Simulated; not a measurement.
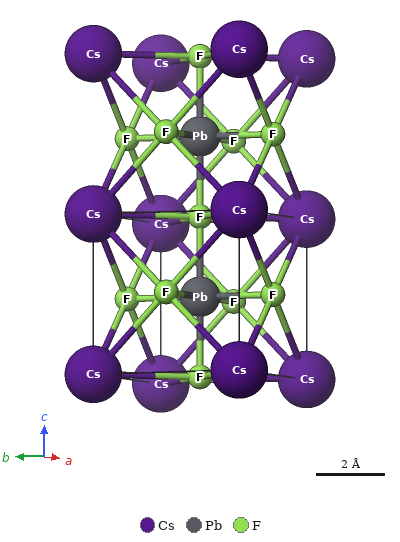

The input geometry (ball-and-stick view of the cell of the calculation, repeated 1 × 1 × 2, seen at an oblique angle). An atom can appear more than once, as a periodic image.

# Run report: CsPbF3, single-point calculation

CsPbF3 (Pm-3m, 5 atoms in the cell), computed with DFT, PBEsol, plane waves, PAW, no spin polarisation.

The structure was built on a prototype by a generator; it need not be a known phase.

### The input
```yaml
crystal:
  lattice:
    - [4.7748028573, 0.0, 0.0]
    - [0.0, 4.7748028573, 0.0]
    - [0.0, 0.0, 4.7748028573]
  atoms:
    - { symbol: Cs, position: [0.0, 0.0, 0.0] }
    - { symbol: Pb, position: [0.5, 0.5, 0.5] }
    - { symbol: F, position: [0.0, 0.5, 0.5] }
    - { symbol: F, position: [0.5, 0.5, 0.0] }
    - { symbol: F, position: [0.5, 0.0, 0.5] }
basis:
  ecutwfc: 420
  ecutrho_ratio: 4
kpoints:
  mp_grid: { grid: [6, 6, 6] }
hamiltonian:
  xc: pbesol
scf:
  occupations: { method: gaussian, width: 0.05 }
  n_extra_bands: 2
output:
  forces: true
  stress: true
```

Machine: 8 threads of Arm Neoverse V1, 24 GiB of memory available, shared host.

Launch command:
```bash
dft run input.yaml --threads 8 --pin off --max-ram 15360MiB --backend cpu --events-out ev --progress --plain --runs-dir out
```

### Log
```
scf.n_extra_bands = 2 over 22 filled bands (N_el = 44.0): the run solves 24 bands
Engine: dft, aarch64-unknown-linux-gnu
Pseudopotentials: kind: paw
Pseudopotential: Cs, paw, valence charge 9, recommended cutoff 420 eV (normal), Cs.paw
Pseudopotential: Pb, paw, valence charge 14, recommended cutoff 420 eV (normal), Pb.paw
Pseudopotential: F, paw, valence charge 7, recommended cutoff 420 eV (normal), F.paw
Functional definition: PBEsol
  exchange = pbesol_x
  correlation = pbesol_c
Crystal: 5 atoms, lattice volume = 108.860 Å³
Basis set: ecut = 420 eV, 2103 PW (Γ), exchange–correlation on 64×64×64 points (8 copies of the dense FFT grid, shifted against one another)
Bands: 24, of which v1, the nominal top of the filled ones, is band 22 counted from 1 (21 counted from 0)
Symmetry: 48 space group operations
Space group: Pm-3m (ITA 221), of the structure as read, at distance tolerance 4.8e-5 Å
k-points: 20 of 216
Non-local potential: Cs, projectors of the file, l = 0: 3, l = 1: 2, l = 2: 2, l = 3: 2
Non-local potential: Pb, projectors of the file, l = 0: 2, l = 1: 2, l = 2: 2, l = 3: 2
Non-local potential: F, projectors of the file, l = 0: 2, l = 1: 2, l = 2: 1
PAW form: soft (Blöchl's): semilocal exchange-correlation on the pseudo side does not see the compensation charge
PAW frozen core: Cs, regenerated for the run's functional, and the local potential with it (the file was generated under x = pbe(κ = 0.804, μ = 0.2195149727645171), c = pbe(β = 0.06672455060314922))
PAW frozen core: Pb, regenerated for the run's functional, and the local potential with it (the file was generated under x = pbe(κ = 0.804, μ = 0.2195149727645171), c = pbe(β = 0.06672455060314922))
PAW frozen core: F, regenerated for the run's functional, and the local potential with it (the file was generated under x = pbe(κ = 0.804, μ = 0.2195149727645171), c = pbe(β = 0.06672455060314922))
PAW one-centre angular grid: Cs, 194 points (default); XC on 64 Gauss nodes
PAW one-centre angular grid: Pb, 590 points (default); XC on 64 Gauss nodes
PAW one-centre angular grid: F, 110 points (default); XC on 64 Gauss nodes
Initial density: superposition of atomic densities (neutral atoms: chi_scale 0, normalization atom), corrected by the library's trained network
Initial wavefunctions: pseudopotential atomic-orbital guess
Functional: x = pbesol(κ = 0.804, μ = 0.12345679012345678), c = pbesol(β = 0.046)
SCF iter   1: F=—  HF=-19746.097973 eV  |F-HF|=—  |Δ(HF+E_count)|=         —  Δρ=1.13e-2  dr2=9.40e-2  ethr=1.77e-3  ⟨swp⟩=6.9  Hψ=2229  notcnv=0
preconditioner: auto → Resta (q_TF=auto, 2.346 Å⁻¹)  ε∞=3.6  [insulator: Δε(μ)=2.353 eV  Ē_g=14.563 eV  σ=0.050 eV  W_gap=1.00  n_scr=26 (ndim 8)  ℏωp=23.6 eV  f_vac=0.074  D(μ)=0.00/eV (n_scr^D=0)  ε∞_Penn≈3.6]
SCF iter   2: F=—  HF=-19746.076165 eV  |F-HF|=—  |Δ(HF+E_count)|=   2.18e-2  Δρ=3.37e-3  dr2=5.81e-3  ethr=2.14e-4  ⟨swp⟩=2.0  Hψ=1119  notcnv=0
SCF iter   3: F=—  HF=-19746.074792 eV  |F-HF|=—  |Δ(HF+E_count)|=   1.37e-3  Δρ=6.34e-4  dr2=3.55e-4  ethr=1.32e-5  ⟨swp⟩=2.0  Hψ=924  notcnv=0
SCF iter   4: F=—  HF=-19746.074906 eV  |F-HF|=—  |Δ(HF+E_count)|=   1.13e-4  Δρ=1.27e-4  dr2=1.84e-5  ethr=8.06e-7  ⟨swp⟩=3.0  Hψ=840  notcnv=0
SCF iter   5: F=—  HF=-19746.075315 eV  |F-HF|=—  |Δ(HF+E_count)|=   4.10e-4  Δρ=2.43e-5  dr2=6.69e-7  ethr=4.18e-8  ⟨swp⟩=2.0  Hψ=793  notcnv=0
SCF iter   6: F=—  HF=-19746.075316 eV  |F-HF|=—  |Δ(HF+E_count)|=   4.35e-7  Δρ=7.65e-6  dr2=1.02e-7  ethr=2.27e-10  ⟨swp⟩=5.0  Hψ=2082  notcnv=0
SCF iter   7: F=-19746.075316 eV  HF=-19746.075316 eV  |F-HF|=2.95e-9  |Δ(HF+E_count)|=   1.57e-7  Δρ=1.94e-6  dr2=6.59e-9  ethr=2.27e-10  ⟨swp⟩=4.4  Hψ=1819  notcnv=0
SCF 1 converged in 7 iterations: F = -19746.075316 eV  dr2 = 6.59e-9
  greatest PAW one-centre occupation: 0.985 electrons in one spin orbital (limit 2), on the Pb atom at site 1 (counted from 0), in its partial waves of l = 2
```

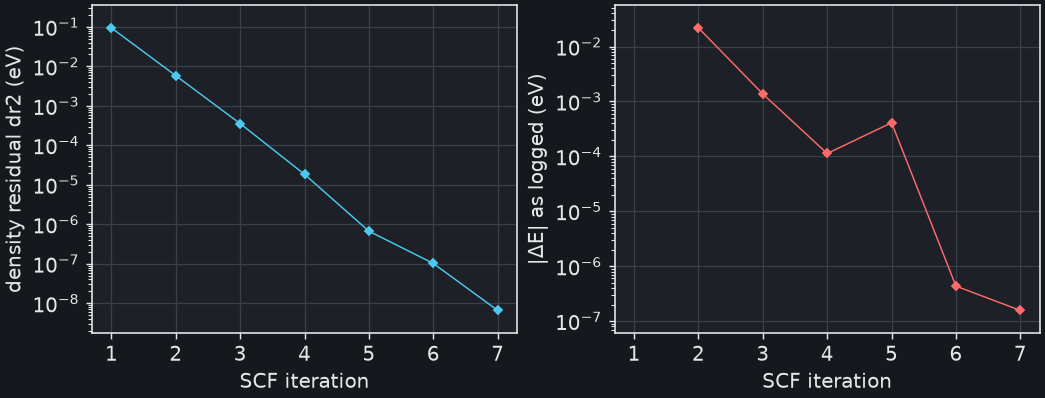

Convergence of the self-consistent field: density residual dr2 and size of the energy change against the SCF iteration. The residual falls at every step.

```
SCF converged after 7 iterations
Free energy (F): -19746.075316 eV
Harris-Foulkes:  -19746.075316 eV  (|F-HF|=2.95e-9)
Internal energy: -19746.075316 eV  (E = F + TS)
E sigma→0 (E₀):  -19746.075316 eV
Fermi energy:    7.185823 eV
--- Per-component energies (eV) ---
  E_band       = -212.799625
  E_kinetic    = 1047.931141
  E_local      = -3566.457667  (includes V_loc(G=0)·N_el)
  E_nonlocal   = 604.938693
  E_hartree    = 1406.859075
  E_xc         = -629.789808
  E_vxc        = -565.541677  (∫ρ·V_xc dr)
  E_paw        = -15815.850850  (= ΣΔE_a)
  E_vpaw       = -547.397203  (= ΣTr[D̂ρ^β])
  E_aug_tail   = 0.006134  (compensation charges beyond the density's cutoff)
  E_ewald      = -2794.045638
  E_core_change = 0.333605  (= ΣΔE_core)
  E_smearing   = -0.000000  (= −TS)
  E_closure    = 0.000000  (closes the sum)
  Σ components = -19746.075316   (vs F -19746.075316, Δ=0.00e0)
--- Forces (eV/Å), atoms counted from 1 ---
  atom   1  Cs     0.00000000    -0.00000000    -0.00000000
  atom   2  Pb     0.00000000     0.00000000     0.00000000
  atom   3  F      0.00000000     0.00000000     0.00000000
  atom   4  F     -0.00000000    -0.00000000     0.00000000
  atom   5  F      0.00000000    -0.00000000     0.00000000
  max |Σ_I F_I| component: 5.73e-29 eV/Å
--- Stress (GPa, compression-positive) ---
        1.176781       0.000000       0.000000
        0.000000       1.176781       0.000000
        0.000000       0.000000       1.176781
  P = ⅓ Tr σ = 1.1768 GPa (11.768 kbar)
```

### Summary

```json
{"quantity": "outcome", "value": "converged"}
{"quantity": "space group (tolerance 0.01 Å)", "value": "Pm-3m (221)"}
{"quantity": "electrons treated", "value": "44"}
{"quantity": "free energy", "value": "−19746.0753 eV"}
{"quantity": "Fermi energy", "value": "7.186 eV"}
{"quantity": "pressure", "value": "1.18 GPa"}
{"quantity": "largest force (length of the vector)", "value": "under 0.001 eV/Å"}
{"quantity": "wall time", "value": "0.72 s (CPU time 3.9 s)"}
{"quantity": "peak memory", "value": "0.5 GiB"}
```

### Remarks

Settings chosen away from the usual ones: scf.n_extra_bands = 2. Spin–orbit coupling is left out, which matters for Pb.
